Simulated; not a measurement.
**Run report: CH5AlO, molecular dynamics (part 1 of 3)**

System: CH5AlO.
Method: RKS BLYP/def2-SVP.

It belongs to a series of runs on one base structure; here: dynamics from the start. Figures and captions count atoms from 1; the log counts them from 0 in places.

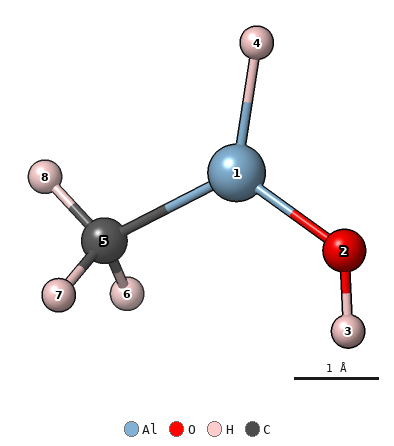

**Figure 1.** The structure as given in the input (ball-and-stick view, seen at a tilt; atoms are numbered from 1 in the order of the input). Sticks mark near contacts. Bond lengths as drawn: Al–C 1.97 Å, Al–H 1.59 Å, Al–O 1.73 Å, C–H 1.11 Å and H–O 0.97 Å.

Input:
```yaml
crystal:
  periodic: [false, false, false]
  atoms:
    - { symbol: Al, position_ang: [-0.037932, -0.025845, -0.007808] }
    - { symbol: O, position_ang: [0.014072, -0.122177, 1.715472] }
    - { symbol: H, position_ang: [-0.760629, -0.172315, 2.299878] }
    - { symbol: H, position_ang: [1.411643, 0.043105, -0.656669] }
    - { symbol: C, position_ang: [-1.727159, -0.004388, -1.026303] }
    - { symbol: H, position_ang: [-2.332417, -0.91783, -0.839202] }
    - { symbol: H, position_ang: [-2.365945, 0.860622, -0.744371] }
    - { symbol: H, position_ang: [-1.546834, 0.057427, -2.119599] }
basis:
  gaussian: { orbitals: def2-SVP }
hamiltonian:
  xc: blyp
md:
  timestep: 0.5
  n_steps: 150
  ensemble: nve
  temperature: 400.0
  initial_velocities: maxwell_boltzmann
  seed: 369932
```

Run as:
```bash
dft run input.yaml --threads 1 --pin off --max-ram 2048MiB --backend cpu --events-out ev --progress --plain --runs-dir out
```

What the program printed:
```
Engine: dft, aarch64-unknown-linux-gnu
Functional definition: BLYP
  parameter beta = 0.0042
  parameter a = 0.04918
  parameter b = 0.132
  parameter c = 0.2533
  parameter d = 0.349
  exchange = b88_x(beta = beta)
  correlation = lyp_c(a = a, b = b, c = c, d = d)
784 factors; their error is unknown
mean field evaluation 1: about -9743.6473 eV, gradient 8.2e1 eV
mean field evaluation 2: about -9678.4914 eV, gradient 1.7e2 eV
mean field evaluation 4: about -9757.6870 eV, gradient 1.4e1 eV
mean field evaluation 8: about -9758.1819 eV, gradient 1.3e-1 eV
mean field -9758.18190733 eV, -358.6065707611 hartree, gradient 3.2e-5 eV, S^2 0.000000; 0 other end points of the search recorded, 0 dependent functions left out
the calculation of the forces begins
reference -9758.18221464 eV, -358.6065820544 hartree; 16, 16 occupied and 55, 55 virtual orbitals, 784 factors
md step     0: t =     0.00 fs  T =   400.0 K  F+E_penalty+E_count = -9758.18190733 eV  E_kin = 0.310224 eV  conserved = -9757.87168333 eV  (24 SCF iters)
these checks for a lower state are left out or cut short: starts, cluster_reference, orbital_swaps, neighbouring_geometries, increment
784 factors; their error is unknown
mean field evaluation 16: about -9758.2021 eV, gradient 9.4e-1 eV
mean field -9758.17399247 eV, -358.6062798954 hartree, gradient 2.0e-5 eV, S^2 0.000000; 0 other end points of the search recorded, 0 dependent functions left out
the calculation of the forces begins
reference -9758.17429986 eV, -358.6062911917 hartree; 16, 16 occupied and 55, 55 virtual orbitals, 784 factors
md step     1: t =     0.50 fs  T =   390.1 K  F+E_penalty+E_count = -9758.17399247 eV  E_kin = 0.302528 eV  conserved = -9757.87146494 eV  (28 SCF iters)
[... from here on the SCF iterations and repeated set-up lines of each step are left out, up to the last step ...]
md step     2: t =     1.00 fs  T =   363.4 K  F+E_penalty+E_count = -9758.15291290 eV  E_kin = 0.281848 eV  conserved = -9757.87106444 eV  (27 SCF iters)
md step     3: t =     1.50 fs  T =   327.6 K  F+E_penalty+E_count = -9758.12468605 eV  E_kin = 0.254065 eV  conserved = -9757.87062067 eV  (28 SCF iters)
md step     4: t =     2.00 fs  T =   291.3 K  F+E_penalty+E_count = -9758.09614726 eV  E_kin = 0.225896 eV  conserved = -9757.87025130 eV  (27 SCF iters)
md step     5: t =     2.50 fs  T =   261.8 K  F+E_penalty+E_count = -9758.07308036 eV  E_kin = 0.203051 eV  conserved = -9757.87002914 eV  (29 SCF iters)
md step     6: t =     3.00 fs  T =   243.8 K  F+E_penalty+E_count = -9758.05902844 eV  E_kin = 0.189053 eV  conserved = -9757.86997497 eV  (29 SCF iters)
md step     7: t =     3.50 fs  T =   238.3 K  F+E_penalty+E_count = -9758.05491353 eV  E_kin = 0.184846 eV  conserved = -9757.87006778 eV  (28 SCF iters)
md step     8: t =     4.00 fs  T =   243.8 K  F+E_penalty+E_count = -9758.05932635 eV  E_kin = 0.189061 eV  conserved = -9757.87026543 eV  (28 SCF iters)
md step     9: t =     4.50 fs  T =   256.1 K  F+E_penalty+E_count = -9758.06917771 eV  E_kin = 0.198654 eV  conserved = -9757.87052407 eV  (28 SCF iters)
md step    10: t =     5.00 fs  T =   270.3 K  F+E_penalty+E_count = -9758.08041833 eV  E_kin = 0.209614 eV  conserved = -9757.87080434 eV  (28 SCF iters)
md step    11: t =     5.50 fs  T =   280.6 K  F+E_penalty+E_count = -9758.08872068 eV  E_kin = 0.217658 eV  conserved = -9757.87106292 eV  (27 SCF iters)
md step    12: t =     6.00 fs  T =   282.4 K  F+E_penalty+E_count = -9758.09023094 eV  E_kin = 0.218993 eV  conserved = -9757.87123809 eV  (27 SCF iters)
md step    13: t =     6.50 fs  T =   272.5 K  F+E_penalty+E_count = -9758.08256924 eV  E_kin = 0.211320 eV  conserved = -9757.87124952 eV  (28 SCF iters)
md step    14: t =     7.00 fs  T =   251.4 K  F+E_penalty+E_count = -9758.06603623 eV  E_kin = 0.195005 eV  conserved = -9757.87103163 eV  (28 SCF iters)
md step    15: t =     7.50 fs  T =   224.2 K  F+E_penalty+E_count = -9758.04448992 eV  E_kin = 0.173889 eV  conserved = -9757.87060104 eV  (29 SCF iters)
md step    16: t =     8.00 fs  T =   199.6 K  F+E_penalty+E_count = -9758.02491662 eV  E_kin = 0.154807 eV  conserved = -9757.87010958 eV  (29 SCF iters)
md step    17: t =     8.50 fs  T =   187.2 K  F+E_penalty+E_count = -9758.01500792 eV  E_kin = 0.145203 eV  conserved = -9757.86980452 eV  (26 SCF iters)
md step    18: t =     9.00 fs  T =   192.8 K  F+E_penalty+E_count = -9758.01943463 eV  E_kin = 0.149559 eV  conserved = -9757.86987532 eV  (30 SCF iters)
md step    19: t =     9.50 fs  T =   215.0 K  F+E_penalty+E_count = -9758.03706088 eV  E_kin = 0.166755 eV  conserved = -9757.87030555 eV  (28 SCF iters)
md step    20: t =    10.00 fs  T =   245.4 K  F+E_penalty+E_count = -9758.06120197 eV  E_kin = 0.190322 eV  conserved = -9757.87087951 eV  (28 SCF iters)
md step    21: t =    10.50 fs  T =   272.7 K  F+E_penalty+E_count = -9758.08282063 eV  E_kin = 0.211481 eV  conserved = -9757.87133966 eV  (28 SCF iters)
md step    22: t =    11.00 fs  T =   287.4 K  F+E_penalty+E_count = -9758.09443129 eV  E_kin = 0.222896 eV  conserved = -9757.87153553 eV  (27 SCF iters)
md step    23: t =    11.50 fs  T =   285.0 K  F+E_penalty+E_count = -9758.09251436 eV  E_kin = 0.221058 eV  conserved = -9757.87145678 eV  (28 SCF iters)
md step    24: t =    12.00 fs  T =   266.5 K  F+E_penalty+E_count = -9758.07784228 eV  E_kin = 0.206662 eV  conserved = -9757.87117985 eV  (29 SCF iters)
md step    25: t =    12.50 fs  T =   236.7 K  F+E_penalty+E_count = -9758.05441173 eV  E_kin = 0.183605 eV  conserved = -9757.87080672 eV  (30 SCF iters)
md step    26: t =    13.00 fs  T =   203.0 K  F+E_penalty+E_count = -9758.02788395 eV  E_kin = 0.157452 eV  conserved = -9757.87043209 eV  (29 SCF iters)
md step    27: t =    13.50 fs  T =   172.7 K  F+E_penalty+E_count = -9758.00406453 eV  E_kin = 0.133930 eV  conserved = -9757.87013418 eV  (29 SCF iters)
md step    28: t =    14.00 fs  T =   151.7 K  F+E_penalty+E_count = -9757.98762675 eV  E_kin = 0.117658 eV  conserved = -9757.86996881 eV  (29 SCF iters)
md step    29: t =    14.50 fs  T =   143.4 K  F+E_penalty+E_count = -9757.98118773 eV  E_kin = 0.111223 eV  conserved = -9757.86996503 eV  (28 SCF iters)
md step    30: t =    15.00 fs  T =   147.9 K  F+E_penalty+E_count = -9757.98482216 eV  E_kin = 0.114700 eV  conserved = -9757.87012260 eV  (29 SCF iters)
md step    31: t =    15.50 fs  T =   162.0 K  F+E_penalty+E_count = -9757.99605798 eV  E_kin = 0.125645 eV  conserved = -9757.87041340 eV  (29 SCF iters)
md step    32: t =    16.00 fs  T =   179.9 K  F+E_penalty+E_count = -9758.01034223 eV  E_kin = 0.139559 eV  conserved = -9757.87078336 eV  (28 SCF iters)
md step    33: t =    16.50 fs  T =   194.4 K  F+E_penalty+E_count = -9758.02195293 eV  E_kin = 0.150803 eV  conserved = -9757.87115008 eV  (29 SCF iters)
md step    34: t =    17.00 fs  T =   198.5 K  F+E_penalty+E_count = -9758.02536126 eV  E_kin = 0.153958 eV  conserved = -9757.87140337 eV  (29 SCF iters)
md step    35: t =    17.50 fs  T =   187.7 K  F+E_penalty+E_count = -9758.01699092 eV  E_kin = 0.145568 eV  conserved = -9757.87142261 eV  (29 SCF iters)
md step    36: t =    18.00 fs  T =   162.4 K  F+E_penalty+E_count = -9757.99704649 eV  E_kin = 0.125917 eV  conserved = -9757.87112899 eV  (27 SCF iters)
md step    37: t =    18.50 fs  T =   129.0 K  F+E_penalty+E_count = -9757.97057922 eV  E_kin = 0.100013 eV  conserved = -9757.87056626 eV  (29 SCF iters)
md step    38: t =    19.00 fs  T =    98.9 K  F+E_penalty+E_count = -9757.94662138 eV  E_kin = 0.076672 eV  conserved = -9757.86994891 eV  (29 SCF iters)
md step    39: t =    19.50 fs  T =    84.1 K  F+E_penalty+E_count = -9757.93480097 eV  E_kin = 0.065211 eV  conserved = -9757.86959012 eV  (28 SCF iters)
md step    40: t =    20.00 fs  T =    91.4 K  F+E_penalty+E_count = -9757.94062474 eV  E_kin = 0.070920 eV  conserved = -9757.86970445 eV  (29 SCF iters)
md step    41: t =    20.50 fs  T =   118.7 K  F+E_penalty+E_count = -9757.96231751 eV  E_kin = 0.092076 eV  conserved = -9757.87024132 eV  (29 SCF iters)
md step    42: t =    21.00 fs  T =   155.6 K  F+E_penalty+E_count = -9757.99158546 eV  E_kin = 0.120668 eV  conserved = -9757.87091752 eV  (28 SCF iters)
md step    43: t =    21.50 fs  T =   188.8 K  F+E_penalty+E_count = -9758.01783100 eV  E_kin = 0.146412 eV  conserved = -9757.87141850 eV  (28 SCF iters)
md step    44: t =    22.00 fs  T =   208.1 K  F+E_penalty+E_count = -9758.03293538 eV  E_kin = 0.161359 eV  conserved = -9757.87157600 eV  (28 SCF iters)
md step    45: t =    22.50 fs  T =   209.6 K  F+E_penalty+E_count = -9758.03396309 eV  E_kin = 0.162559 eV  conserved = -9757.87140368 eV  (29 SCF iters)
md step    46: t =    23.00 fs  T =   196.1 K  F+E_penalty+E_count = -9758.02312750 eV  E_kin = 0.152099 eV  conserved = -9757.87102876 eV  (29 SCF iters)
md step    47: t =    23.50 fs  T =   174.5 K  F+E_penalty+E_count = -9758.00594098 eV  E_kin = 0.135335 eV  conserved = -9757.87060622 eV  (29 SCF iters)
md step    48: t =    24.00 fs  T =   152.9 K  F+E_penalty+E_count = -9757.98882941 eV  E_kin = 0.118566 eV  conserved = -9757.87026305 eV  (28 SCF iters)
md step    49: t =    24.50 fs  T =   138.0 K  F+E_penalty+E_count = -9757.97711089 eV  E_kin = 0.107037 eV  conserved = -9757.87007414 eV  (28 SCF iters)
md step    50: t =    25.00 fs  T =   133.7 K  F+E_penalty+E_count = -9757.97376226 eV  E_kin = 0.103703 eV  conserved = -9757.87005895 eV  (28 SCF iters)
md step    51: t =    25.50 fs  T =   140.4 K  F+E_penalty+E_count = -9757.97905609 eV  E_kin = 0.108864 eV  conserved = -9757.87019207 eV  (28 SCF iters)
md step    52: t =    26.00 fs  T =   155.4 K  F+E_penalty+E_count = -9757.99092048 eV  E_kin = 0.120498 eV  conserved = -9757.87042205 eV  (28 SCF iters)
md step    53: t =    26.50 fs  T =   174.1 K  F+E_penalty+E_count = -9758.00573476 eV  E_kin = 0.135043 eV  conserved = -9757.87069176 eV  (29 SCF iters)
md step    54: t =    27.00 fs  T =   191.2 K  F+E_penalty+E_count = -9758.01924675 eV  E_kin = 0.148295 eV  conserved = -9757.87095159 eV  (29 SCF iters)
md step    55: t =    27.50 fs  T =   201.5 K  F+E_penalty+E_count = -9758.02740370 eV  E_kin = 0.156245 eV  conserved = -9757.87115867 eV  (27 SCF iters)
md step    56: t =    28.00 fs  T =   200.9 K  F+E_penalty+E_count = -9758.02708670 eV  E_kin = 0.155821 eV  conserved = -9757.87126601 eV  (29 SCF iters)
md step    57: t =    28.50 fs  T =   187.8 K  F+E_penalty+E_count = -9758.01688283 eV  E_kin = 0.145666 eV  conserved = -9757.87121640 eV  (29 SCF iters)
md step    58: t =    29.00 fs  T =   163.7 K  F+E_penalty+E_count = -9757.99794154 eV  E_kin = 0.126977 eV  conserved = -9757.87096473 eV  (29 SCF iters)
md step    59: t =    29.50 fs  T =   134.1 K  F+E_penalty+E_count = -9757.97455593 eV  E_kin = 0.104023 eV  conserved = -9757.87053284 eV  (28 SCF iters)
md step    60: t =    30.00 fs  T =   107.8 K  F+E_penalty+E_count = -9757.95367639 eV  E_kin = 0.083620 eV  conserved = -9757.87005595 eV  (29 SCF iters)
md step    61: t =    30.50 fs  T =    94.1 K  F+E_penalty+E_count = -9757.94275235 eV  E_kin = 0.073001 eV  conserved = -9757.86975146 eV  (28 SCF iters)
md step    62: t =    31.00 fs  T =    98.9 K  F+E_penalty+E_count = -9757.94645904 eV  E_kin = 0.076671 eV  conserved = -9757.86978836 eV  (29 SCF iters)
md step    63: t =    31.50 fs  T =   121.3 K  F+E_penalty+E_count = -9757.96421068 eV  E_kin = 0.094052 eV  conserved = -9757.87015902 eV  (28 SCF iters)
md step    64: t =    32.00 fs  T =   154.2 K  F+E_penalty+E_count = -9757.99028172 eV  E_kin = 0.119602 eV  conserved = -9757.87067982 eV  (28 SCF iters)
md step    65: t =    32.50 fs  T =   187.5 K  F+E_penalty+E_count = -9758.01652727 eV  E_kin = 0.145407 eV  conserved = -9757.87112023 eV  (27 SCF iters)
md step    66: t =    33.00 fs  T =   212.1 K  F+E_penalty+E_count = -9758.03586700 eV  E_kin = 0.164532 eV  conserved = -9757.87133460 eV  (27 SCF iters)
md step    67: t =    33.50 fs  T =   223.4 K  F+E_penalty+E_count = -9758.04458992 eV  E_kin = 0.173287 eV  conserved = -9757.87130301 eV  (28 SCF iters)
md step    68: t =    34.00 fs  T =   221.4 K  F+E_penalty+E_count = -9758.04280029 eV  E_kin = 0.171709 eV  conserved = -9757.87109132 eV  (28 SCF iters)
md step    69: t =    34.50 fs  T =   209.8 K  F+E_penalty+E_count = -9758.03350424 eV  E_kin = 0.162710 eV  conserved = -9757.87079441 eV  (28 SCF iters)
md step    70: t =    35.00 fs  T =   194.3 K  F+E_penalty+E_count = -9758.02117040 eV  E_kin = 0.150671 eV  conserved = -9757.87049902 eV  (27 SCF iters)
md step    71: t =    35.50 fs  T =   180.6 K  F+E_penalty+E_count = -9758.01035721 eV  E_kin = 0.140088 eV  conserved = -9757.87026918 eV  (28 SCF iters)
md step    72: t =    36.00 fs  T =   173.4 K  F+E_penalty+E_count = -9758.00466257 eV  E_kin = 0.134517 eV  conserved = -9757.87014561 eV  (29 SCF iters)
md step    73: t =    36.50 fs  T =   175.2 K  F+E_penalty+E_count = -9758.00603984 eV  E_kin = 0.135892 eV  conserved = -9757.87014784 eV  (28 SCF iters)
md step    74: t =    37.00 fs  T =   185.9 K  F+E_penalty+E_count = -9758.01446005 eV  E_kin = 0.144184 eV  conserved = -9757.87027580 eV  (28 SCF iters)
md step    75: t =    37.50 fs  T =   203.0 K  F+E_penalty+E_count = -9758.02791056 eV  E_kin = 0.157402 eV  conserved = -9757.87050826 eV  (27 SCF iters)
md step    76: t =    38.00 fs  T =   221.7 K  F+E_penalty+E_count = -9758.04275263 eV  E_kin = 0.171951 eV  conserved = -9757.87080123 eV  (28 SCF iters)
md step    77: t =    38.50 fs  T =   236.4 K  F+E_penalty+E_count = -9758.05445733 eV  E_kin = 0.183369 eV  conserved = -9757.87108856 eV  (27 SCF iters)
md step    78: t =    39.00 fs  T =   241.6 K  F+E_penalty+E_count = -9758.05869575 eV  E_kin = 0.187410 eV  conserved = -9757.87128619 eV  (28 SCF iters)
md step    79: t =    39.50 fs  T =   233.9 K  F+E_penalty+E_count = -9758.05268672 eV  E_kin = 0.181382 eV  conserved = -9757.87130505 eV  (28 SCF iters)
md step    80: t =    40.00 fs  T =   213.4 K  F+E_penalty+E_count = -9758.03656305 eV  E_kin = 0.165481 eV  conserved = -9757.87108157 eV  (28 SCF iters)
md step    81: t =    40.50 fs  T =   185.2 K  F+E_penalty+E_count = -9758.01425058 eV  E_kin = 0.143620 eV  conserved = -9757.87063104 eV  (29 SCF iters)
md step    82: t =    41.00 fs  T =   158.6 K  F+E_penalty+E_count = -9757.99307469 eV  E_kin = 0.122981 eV  conserved = -9757.87009366 eV  (29 SCF iters)
md step    83: t =    41.50 fs  T =   144.1 K  F+E_penalty+E_count = -9757.98148848 eV  E_kin = 0.111777 eV  conserved = -9757.86971147 eV  (28 SCF iters)
md step    84: t =    42.00 fs  T =   149.2 K  F+E_penalty+E_count = -9757.98537837 eV  E_kin = 0.115678 eV  conserved = -9757.86970045 eV  (29 SCF iters)
md step    85: t =    42.50 fs  T =   173.8 K  F+E_penalty+E_count = -9758.00486696 eV  E_kin = 0.134772 eV  conserved = -9757.87009458 eV  (28 SCF iters)
md step    86: t =    43.00 fs  T =   210.4 K  F+E_penalty+E_count = -9758.03384657 eV  E_kin = 0.163140 eV  conserved = -9757.87070697 eV  (27 SCF iters)
md step    87: t =    43.50 fs  T =   247.0 K  F+E_penalty+E_count = -9758.06277881 eV  E_kin = 0.191526 eV  conserved = -9757.87125322 eV  (28 SCF iters)
md step    88: t =    44.00 fs  T =   272.7 K  F+E_penalty+E_count = -9758.08299181 eV  E_kin = 0.211471 eV  conserved = -9757.87152064 eV  (28 SCF iters)
md step    89: t =    44.50 fs  T =   281.8 K  F+E_penalty+E_count = -9758.08998742 eV  E_kin = 0.218533 eV  conserved = -9757.87145435 eV  (28 SCF iters)
md step    90: t =    45.00 fs  T =   275.0 K  F+E_penalty+E_count = -9758.08440882 eV  E_kin = 0.213271 eV  conserved = -9757.87113775 eV  (28 SCF iters)
```

Time and hardware: the BLYP/def2-SVP dynamics run behind this (8 atoms in its input) took 4.4 min on one thread of Arm Neoverse V1, with a peak memory of 0.11 GiB. The host was shared, so the time is rough. The program was a development build.
